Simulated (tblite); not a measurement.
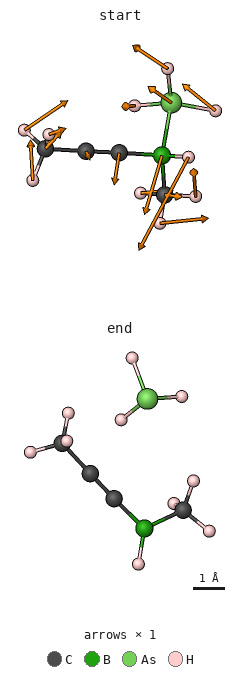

The structure of C₄H₁₀AsB before (top) and after (bottom) a relaxation, at one scale. The orange arrows give the displacements, at their true length.

A ball-and-stick model, seen at a tilt.

The calculation used GFN2-xTB geometry optimisation, gas phase in tblite. 

> What changed between the two?

After 261 geometry steps the energy has fallen by 171.5 kJ/mol. An H atom moves most after the best rigid fit: 3.52 Å. By element the largest moves are H 3.52 Å, B 2.03 Å, As 1.11 Å, C 1.08 Å. Near-neighbour distances that change, for instance: As–B 2.059 → 4.241 Å, As–C 2.998 → 3.788 Å, As–C 2.958 → 3.615 Å, As–H 1.566 → 1.494 Å. Bonds break: As–B (2.06 → 4.24 Å). Bond angles that change, for instance: H–As–H 117.0° → 89.5°, H–As–H 116.4° → 89.2°, C–B–H 109.5° → 121.6°. Cost: 1.3 s on 1 thread of Arm Neoverse V2, on a shared host.
